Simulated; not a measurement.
# Si (lonsdaleite (2H) type): Wannier inputs, tried as typed

Aim: run 2 Wannier inputs for Si (lonsdaleite (2H) type) as typed, and read from each log whether it ends well.

Program: an electronic-structure code. Level of theory: plane waves, PAW; the settings change from run to run, as each input shows. These are calculated values, not measurements.

1 further run of the same task is left out (it didn't finish). Runs told in other sessions of the task aren't counted.

### Step 1. Starting point

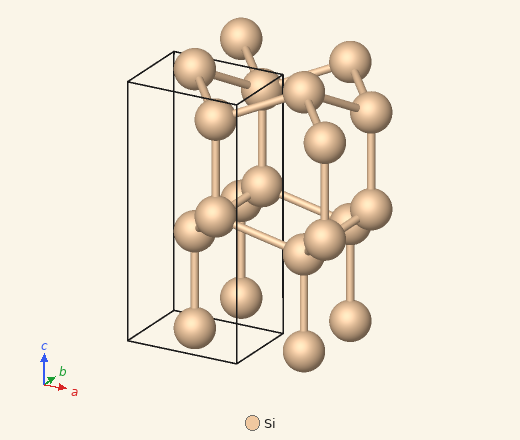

Start, viewed slightly off an axis; silicon light orange. 2×2×1 cells are drawn. Atoms on the faces are drawn again on the opposite ones.

Coordinates:

```cif
data_structure
_symmetry_space_group_name_H-M 'P 1'
_symmetry_Int_Tables_number 1
_cell_length_a 3.8321
_cell_length_b 3.8321
_cell_length_c 6.3412
_cell_angle_alpha 90.000
_cell_angle_beta 90.000
_cell_angle_gamma 120.000
_cell_volume 80.65
loop_
_atom_site_label
_atom_site_type_symbol
_atom_site_fract_x
_atom_site_fract_y
_atom_site_fract_z
_atom_site_occupancy
Si1 Si 0.33333 0.66667 0.00056 1
Si2 Si 0.66667 0.33333 0.50056 1
Si3 Si 0.33333 0.66667 0.37444 1
Si4 Si 0.66667 0.33333 0.87444 1
```

Cell and atoms come from an earlier r2SCAN relaxation.

### Step 2. Run 1

input.yaml reads:

```yaml
crystal:
  lattice:
    - [3.832129532, 0.0, 0.0]
    - [-1.916064766, 3.3187215253, 0.0]
    - [0.0, 0.0, 6.3412168948]
  atoms:
    - { symbol: Si, position: [0.3333333333, 0.6666666667, 0.0005609416] }
    - { symbol: Si, position: [0.6666666667, 0.3333333333, 0.5005609416] }
    - { symbol: Si, position: [0.3333333333, 0.6666666667, 0.3744390584] }
    - { symbol: Si, position: [0.6666666667, 0.3333333333, 0.8744390584] }
kpoints:
  mp_grid: { grid: [6, 6, 4] }
  band_path:
    path:
      - [[0.0, 0.0, 0.0], [0.5, 1.616333554311e-17, 2.681311257198e-19], [0.3333333333333, 0.3333333333333, 1.787540838132e-19], [0.0, 0.0, 0.0], [-1.13935728802e-37, 3.748227419751e-36, 0.5], [0.5, 1.613883798574e-17, 0.5], [0.3333333333333, 0.3333333333333, 0.5], [-1.13935728802e-37, 3.748227419751e-36, 0.5]]
      - [[0.5, 1.613883798574e-17, 0.5], [0.5, 1.616333554311e-17, 2.681311257198e-19]]
      - [[0.3333333333333, 0.3333333333333, 0.5], [0.3333333333333, 0.3333333333333, 1.787540838132e-19]]
    npoints: 10
hamiltonian:
  xc: pbe
scf:
  occupations: { method: fixed }
  n_extra_bands: 6
output:
  forces: false
  stress: false
  eigenvalues: true
  wannier:
    kmesh: [6, 6, 4]
    projections: []
    minimise: true
    write_hr: true
    conv_tol: 1.0e-08
    max_iter: 1000
```

Launch:

```bash
dft run input.yaml --threads 4 --pin off --max-ram 3686MiB --backend cpu --events-out ev --progress --plain --runs-dir out
```

What it wrote:

```text
Error: invalid value for `output.wannier.projections`: must list at least one trial orbital
```

It took 0.05 s on 4 threads of Arm Neoverse V2, shared host; peak memory 0.067 GiB.

What is wrong: The program refused the input. No trial orbital is listed. Fix: list the trial orbitals.

### Step 3. Run 2

input.yaml, as its differences from that of step 2:

```diff
@@ -22,3 +22,3 @@
   occupations: { method: fixed }
-  n_extra_bands: 6
+  n_extra_bands: 8
 output:
@@ -29,3 +29,7 @@
     kmesh: [6, 6, 4]
-    projections: []
+    projections:
+      - { site: 0, l: s, shell: 3 }
+      - { site: 0, l: p, shell: 3 }
+      - { site: 2, l: s, shell: 3 }
+      - { site: 2, l: p, shell: 3 }
     minimise: true
@@ -34 +38,6 @@
     max_iter: 1000
+    disentanglement: { window: [-21.73, 19.82], frozen_window: [0.48, 10.76] }
+  write_density: true
+  write_potential: true
+  elf: true
+  volumetric_format: npy
```

Launch:

```bash
dft run input.yaml --threads 4 --pin off --max-ram 3686MiB --backend cpu --events-out ev --progress --plain --runs-dir out
```

What it wrote:

```text
Warning: RAYON_NUM_THREADS=4 ignored (pool sized by the plan → 4); use --threads N
scf.n_extra_bands = 8 over 8 filled bands (N_el = 16.0): the run solves 16 bands
Engine: dft, aarch64-unknown-linux-gnu
Pseudopotentials: kind: paw
Pseudopotential: Si, paw, valence charge 4, recommended cutoff 420 eV (normal), Si.paw
Functional definition: PBE
  parameter kappa = 0.804
  parameter beta = 0.06672455060314922
  exchange = pbe_x(kappa = kappa, mu = beta*pi^2/3)
  correlation = pbe_c(beta = beta)
Crystal: 4 atoms, lattice volume = 80.646 Å³
Basis set: ecut = 420 eV, 1581 PW (Γ)
Bands: 16, of which v1, the nominal top of the filled ones, is band 8 counted from 1 (7 counted from 0)
Symmetry: 24 space group operations
Space group: P63/mmc (ITA 194), of the structure as read, at distance tolerance 4.3e-5 Å
k-points: 21 of 144
Non-local potential: Si, projectors of the file, l = 0: 2, l = 1: 2, l = 2: 2
PAW form: soft (Blöchl's): semilocal exchange-correlation on the pseudo side does not see the compensation charge
PAW one-centre angular grid: Si, 110 points (default); XC on 64 Gauss nodes
Initial density: superposition of atomic densities (neutral atoms: chi_scale 0, normalization atom), corrected by the library's trained network
Initial wavefunctions: pseudopotential atomic-orbital guess
Functional: x = pbe(κ = 0.804, μ = 0.2195149727645171), c = pbe(β = 0.06672455060314922)
SCF iter   1: F=—  HF=-2543.164944 eV  |F-HF|=—  |Δ(HF+E_count)|=         —  Δρ=1.21e-3  dr2=1.03e-3  ethr=1.77e-3  ⟨swp⟩=4.2  Hψ=1727  notcnv=0  defer=119
preconditioner: auto → none  [insulator: Δε(μ)=0.426 eV  Ē_g=9.418 eV  n_scr=10 (ndim 8)  ℏωp=16.5 eV  f_vac=0.000  ε∞_Penn≈4.1]
SCF iter   2: F=—  HF=-2543.165762 eV  |F-HF|=—  |Δ(HF+E_count)|=   8.18e-4  Δρ=5.23e-4  dr2=1.45e-4  ethr=6.42e-6  ⟨swp⟩=2.0  Hψ=695  notcnv=0  defer=122
SCF iter   3: F=—  HF=-2543.166002 eV  |F-HF|=—  |Δ(HF+E_count)|=   2.40e-4  Δρ=1.13e-4  dr2=6.47e-6  ethr=9.09e-7  ⟨swp⟩=2.0  Hψ=488  notcnv=0  defer=122
SCF iter   4: F=—  HF=-2543.166026 eV  |F-HF|=—  |Δ(HF+E_count)|=   2.39e-5  Δρ=1.18e-5  dr2=1.09e-7  ethr=4.04e-8  ⟨swp⟩=2.0  Hψ=435  notcnv=0  defer=81
iter 5 did not close the SCF: its close was put off for the readings that it lacked (scf_convergence_deferred on its scf_iter line)
SCF iter   5: F=-2543.166026 eV  HF=-2543.166026 eV  |F-HF|=1.11e-8  |Δ(HF+E_count)|=   4.57e-7  Δρ=2.25e-6  dr2=3.99e-9  ethr=6.84e-10  ⟨swp⟩=2.0  Hψ=456  notcnv=0  defer=84
SCF iter   6: F=-2543.166026 eV  HF=-2543.166026 eV  |F-HF|=4.41e-11  |Δ(HF+E_count)|=   1.31e-8  Δρ=1.79e-7  dr2=2.24e-11  ethr=2.50e-11  ⟨swp⟩=6.9  Hψ=2008  notcnv=0
SCF 1 converged in 6 iterations: F = -2543.166026 eV  dr2 = 2.24e-11
NSCF: frozen V_eff on 93 k-points
NSCF: frozen V_eff on 25 k-points
the Wannier pass solved 25 of the 144 points of its mesh, and has the states at the others by symmetry: states obtained by the crystal's operations at points that were solved too leave a residual of 2.17e-13 eV (read by the count's bands and the next), within 5.56e-6 eV
NSCF: frozen V_eff on 25 k-points
the Wannier pass solved 25 of the 144 points of its mesh, and has the states at the others by symmetry: states obtained by the crystal's operations at points that were solved too leave a residual of 2.00e-13 eV (read by the count's bands and the next), within 5.56e-6 eV
NSCF: frozen V_eff on 25 k-points
the Wannier pass solved 25 of the 144 points of its mesh, and has the states at the others by symmetry: states obtained by the crystal's operations at points that were solved too leave a residual of 3.20e-13 eV (read by the count's bands and the next), within 5.56e-6 eV
SCF converged after 6 iterations
Free energy (F): -2543.166026 eV
Harris-Foulkes:  -2543.166026 eV  (|F-HF|=4.41e-11)
Internal energy: -2543.166026 eV  (E = F + TS)
E sigma→0 (E₀):  -2543.166026 eV
Fermi energy:    6.415788 eV
--- Per-component energies (eV) ---
  E_band       = 17.887933
  E_kinetic    = 161.349093
  E_local      = -111.685933  (includes V_loc(G=0)·N_el)
  E_nonlocal   = 103.787969
  E_hartree    = 30.634681
  E_xc         = -220.664466
  E_vxc        = -186.869033  (∫ρ·V_xc dr)
  E_paw        = -2051.195818  (= ΣΔE_a)
  E_vpaw       = -9.963518  (= ΣTr[D̂ρ^β])
  E_aug_tail   = 0.000024  (compensation charges beyond the density's cutoff)
  E_ewald      = -455.391576
  E_smearing   = -0.000000  (= −TS)
  E_closure    = -0.000000  (closes the sum)
  Σ components = -2543.166026   (vs F -2543.166026, Δ=0.00e0)
--- Band table (eV; the first three rows and the last of 21) ---
  k-point 0: bands = ["-5.7680", "-3.4953", "-0.7931", "4.9050", "4.9050", "6.0584", "6.4158", "6.4158", "7.4502", "8.4198", "8.4198", "8.7318", "9.9046", "10.5784", "10.5784", "12.3437"]
  k-point 1: bands = ["-5.5673", "-4.1101", "0.1994", "4.4679", "5.0599", "5.0599", "6.0782", "6.0782", "7.6520", "8.7315", "8.7315", "8.9544", "10.1597", "10.1597", "10.8347", "12.9300"]
  k-point 2: bands = ["-4.9828", "-4.9828", "2.1784", "2.1784", "5.4943", "5.4943", "5.4943", "5.4943", "8.2235", "8.2235", "9.3945", "9.3945", "9.3945", "9.3945", "13.2032", "13.2032"]
  k-point 20: bands = ["-2.3314", "-2.3314", "-0.9959", "-0.9959", "1.9463", "1.9463", "4.4189", "4.4189", "7.9677", "7.9677", "10.0191", "10.0191", "12.4369", "12.4369", "12.7086", "12.7086"]
WARN: one of the run's output files is refused, and neither it nor the files that depend on it are written in full: <dir> frozen window holds 12 > num_wann = 8 bands at ik = 0 (ik counts from 0, the k-points of the .win, .mmn and .eig files from 1)
Error: frozen window holds 12 > num_wann = 8 bands at ik = 0 (ik counts from 0, the k-points of the .win, .mmn and .eig files from 1)
```

Run time: 5 s. Hardware: 4 threads of Arm Neoverse V2, shared host; peak memory 0.4 GiB.

Diagnosis: It ended in an error. The frozen window holds more states than there are functions. Cure: project on all shells that make up the frozen bands, or narrow the frozen window.

### Step 4. Summary

| run | settings | ended | fault | time |
| --- | --- | --- | --- | --- |
| 1 | PBE, 0 functions, 6×6×4 | refused | no trial orbital is listed | 0.05 s |
| 2 | PBE, 8 functions, 6×6×4, window -21.73 to 19.82 eV, frozen 0.48 to 10.76 eV | stopped by an error | the frozen window holds more states than there are functions | 5 s |

1 refused, 1 stopped by an error. No run passed without a fault or warning, so no result is quoted.
